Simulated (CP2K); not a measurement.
# GFN2-xTB run of CH2ClF (chlorofluoromethane)

Aim: the energy change on altering one bond length of CH2ClF (chlorofluoromethane) at GFN2-xTB, from 2 runs. 

Program for the calculation: CP2K 2026.2.

1 further run of the same task is left out (it didn't finish).

### Step 1. The structure to begin with

The species is CH2ClF (5 atoms), meant as a singlet with charge 0. SMILES: `FCCl`. Geometry: relaxed at GFN2-xTB.

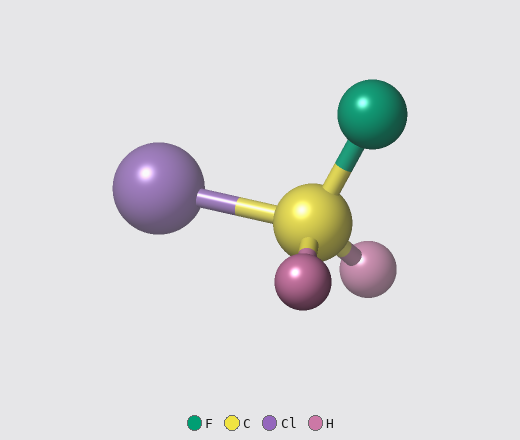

The structure, seen from a chosen angle (fluorine teal, carbon yellow, chlorine purple, hydrogen pink).

### Step 2. Energy and forces at GFN2-xTB

Contents of gas.inp:

```
&GLOBAL
   PROJECT gas
   RUN_TYPE ENERGY_FORCE
   PRINT_LEVEL MEDIUM
&END GLOBAL

&FORCE_EVAL
   METHOD QUICKSTEP
   &DFT
      ! Quickstep
      &QS
         METHOD XTB
         EPS_DEFAULT 1.0E-10
         &XTB
            GFN_TYPE TBLITE
            &TBLITE
               METHOD GFN2
            &END TBLITE
            CHECK_ATOMIC_CHARGES F
         &END XTB
      &END QS
      &POISSON
         PERIODIC NONE
         POISSON_SOLVER ANALYTIC
      &END POISSON
      ! SCF settings
      &SCF
         SCF_GUESS ATOMIC
         EPS_SCF 1.0E-06
         MAX_SCF 150
         ADDED_MOS 8
         &DIAGONALIZATION
            ALGORITHM STANDARD
         &END DIAGONALIZATION
         &MIXING
            METHOD DIRECT_P_MIXING
            ALPHA 0.4
         &END MIXING
      &END SCF
      ! extra output
      &PRINT
         &MOMENTS
            PERIODIC F
            REFERENCE COM
            MAX_MOMENT 1
         &END MOMENTS
         &MO ON
            ENERGIES T
            OCCUPATION_NUMBERS T
            NDIGITS 6
            &EACH
               QS_SCF 0
            &END EACH
            ADD_LAST NUMERIC
         &END MO
         &HIRSHFELD OFF
         &END HIRSHFELD
      &END PRINT
   &END DFT
   &SUBSYS
      ! box in angstrom
      &CELL
         ABC 13.8 14.1 13.8
         PERIODIC NONE
      &END CELL
      &COORD
         UNIT bohr
         F     -1.8168394     1.0499696     1.4353793
         C      0.1687714     0.1627243     0.1011570
         Cl    -0.8234671    -2.3489674    -1.8969449
         H      1.5729891    -0.5617211     1.4332061
         H      0.8985459     1.6980134    -1.0727786
      &END COORD
      &TOPOLOGY
         &CENTER_COORDINATES
         &END CENTER_COORDINATES
      &END TOPOLOGY
   &END SUBSYS
   &PRINT
      &FORCES ON
      &END FORCES
   &END PRINT
&END FORCE_EVAL
```

On the command line:

```
$ OMP_NUM_THREADS=1 cp2k.psmp -i gas.inp -o gas.out
```

Output:

```text
CP2K| version string:                                       CP2K version 2026.2
[...]
 GLOBAL| Method name                                                        CP2K
[...]
 GLOBAL| Run type                                                   ENERGY_FORCE
[...]
                             - Atoms:                                          5
[...]
                             - Spherical basis functions:                     19
[...]
 Number of electrons:                                                         20
[...]
  *** SCF run converged in    13 steps ***
[...]
  Fermi energy:                                                -0.21613367913558
[...]
 TB_DIPOLE| Moment [Debye]          1.92652613       0.72617372       0.13657584
 TB_DIPOLE| Derivative [a.u.]       0.00000000       0.00000000       0.00000000
[...]
 ENERGY| Total FORCE_EVAL ( QS ) energy [hartree]            -12.429053077753583
 FORCES| Atomic forces [hartree/bohr]
 FORCES|   Atom     x               y               z               |f|
 FORCES|      1  1.60411647E-04 -5.12167958E-05 -8.03889766E-05   1.86594331E-04
 FORCES|      2 -1.83152674E-04 -2.48286101E-04  7.44378659E-05   3.17382870E-04
 FORCES|      3  9.68488612E-05  1.91319089E-04  1.49563705E-04   2.61442150E-04
 FORCES|      4 -1.05500976E-04  4.87591675E-05 -9.38379380E-05   1.49376942E-04
 FORCES|      5  3.13931413E-05  5.94246407E-05 -4.97746567E-05   8.36321331E-05
 FORCES| Sum    -6.77626358E-21  1.05770698E-16  3.46944695E-17
 FORCES| Total atomic force                                       1.11315528E-16
[...]
```

It took 1.4 s on 1 thread of Intel Xeon Platinum 8175M at 2.50GHz (Skylake/Cascade Lake), shared host; peak memory 0.19 GiB.

### Step 3. The distorted shape, same level

Contents of gas.inp:

```
&GLOBAL
  PROJECT_NAME gas
  RUN_TYPE ENERGY_FORCE
  PRINT_LEVEL MEDIUM
&END GLOBAL

&FORCE_EVAL
  METHOD Quickstep
  &DFT
    CHARGE 0
    MULTIPLICITY 1
    &QS
      METHOD XTB
      EPS_DEFAULT 1.0E-10
      &XTB
        GFN_TYPE TBLITE
        &TBLITE
          METHOD GFN2
        &END TBLITE
        CHECK_ATOMIC_CHARGES F
      &END XTB
    &END QS
    &POISSON
      PERIODIC NONE
      POISSON_SOLVER ANALYTIC
    &END POISSON
    &SCF
      SCF_GUESS ATOMIC
      EPS_SCF 1.0E-06
      MAX_SCF 150
      ADDED_MOS 8
      &DIAGONALIZATION
        ALGORITHM STANDARD
      &END DIAGONALIZATION
      &MIXING
        METHOD DIRECT_P_MIXING
        ALPHA 0.4
      &END MIXING
    &END SCF
    &PRINT
      &MOMENTS
        PERIODIC F
        REFERENCE COM
        MAX_MOMENT 1
      &END MOMENTS
      &MO ON
        ENERGIES T
        OCCUPATION_NUMBERS T
        NDIGITS 6
        &EACH
          QS_SCF 0
        &END EACH
        ADD_LAST NUMERIC
      &END MO
      &HIRSHFELD OFF
      &END HIRSHFELD
    &END PRINT
  &END DFT
  &SUBSYS
    &CELL
      ABC [angstrom] 13.8 14.4 13.8
      PERIODIC NONE
    &END CELL
    &COORD
      UNIT bohr
      F     -2.0722378     0.5126657     1.8462208
      C     -0.0866269    -0.3745796     0.5119986
      Cl    -1.0788654    -2.8862713    -1.4861033
      H      1.3175908    -1.0990250     1.8440477
      H      0.8985459     1.6980134    -1.0727786
    &END COORD
    &TOPOLOGY
      &CENTER_COORDINATES
      &END CENTER_COORDINATES
    &END TOPOLOGY
  &END SUBSYS
  &PRINT
    &FORCES ON
    &END FORCES
  &END PRINT
&END FORCE_EVAL
```

On the command line:

```
$ OMP_NUM_THREADS=1 cp2k.psmp -i gas.inp > gas.out 2>&1
```

Output:

```text
CP2K| version string:                                       CP2K version 2026.2
[...]
 GLOBAL| Method name                                                        CP2K
[...]
 GLOBAL| Run type                                                   ENERGY_FORCE
[...]
                             - Atoms:                                          5
[...]
                             - Spherical basis functions:                     19
[...]
 Number of electrons:                                                         20
[...]
  *** SCF run converged in    14 steps ***
[...]
  Fermi energy:                                                -0.25275462945725
[...]
 TB_DIPOLE| Moment [Debye]          1.81529983       0.60988936       0.22289818
 TB_DIPOLE| Derivative [a.u.]       0.00000000       0.00000000       0.00000000
[...]
 ENERGY| Total FORCE_EVAL ( QS ) energy [hartree]            -12.389098004672528
 FORCES| Atomic forces [hartree/bohr]
 FORCES|   Atom     x               y               z               |f|
 FORCES|      1  8.65887255E-03  1.31166315E-03 -8.24483684E-03   1.20280451E-02
 FORCES|      2  1.43403628E-02  4.10684676E-02 -3.57033869E-02   5.62760773E-02
 FORCES|      3  2.86537773E-03  8.09573291E-03  3.01178372E-03   9.10066602E-03
 FORCES|      4  1.67051195E-03  6.13556519E-03 -4.82603044E-03   7.98287794E-03
 FORCES|      5 -2.75351251E-02 -5.66114288E-02  4.57624705E-02   7.78282769E-02
 FORCES| Sum     1.35308431E-16  9.71445147E-17 -2.77555756E-17
 FORCES| Total atomic force                                       1.68866220E-16
[...]
```

Run time: 1.5 s. Hardware: 1 thread of Intel Xeon Platinum 8175M at 2.50GHz (Skylake/Cascade Lake), shared host; peak memory 0.19 GiB.

### Step 4. What came out

Level: GFN2-xTB.

| quantity | value |
| --- | --- |
| first shape: total energy | -12.42905 Eh |
| first shape: dipole moment (from atomic charges alone) | 2.06 D |
| first shape: HOMO energy | -11.90 eV |
| first shape: LUMO energy | -4.99 eV |
| first shape: HOMO–LUMO gap | 6.91 eV |
| first shape: largest force on an atom | 0.016 eV/Å |
| distorted shape: total energy | -12.38910 Eh |
| distorted shape: dipole moment (from atomic charges alone) | 1.93 D |
| distorted shape: HOMO energy | -11.84 eV |
| distorted shape: LUMO energy | -5.98 eV |
| distorted shape: HOMO–LUMO gap | 5.86 eV |
| distorted shape: largest force on an atom | 4.002 eV/Å |
| energy change with the C2–H5 bond stretched from 1.093 to 1.476 Å | 1.087 eV |

In words: With the C2–H5 bond stretched from 1.093 to 1.476 Å the energy rises by 1.09 eV (105 kJ/mol). The dipole (first shape) comes from point charges on the atoms alone, without atomic dipoles, so it is partial. The dipole (distorted shape) comes from point charges on the atoms alone, without atomic dipoles, so it is partial.
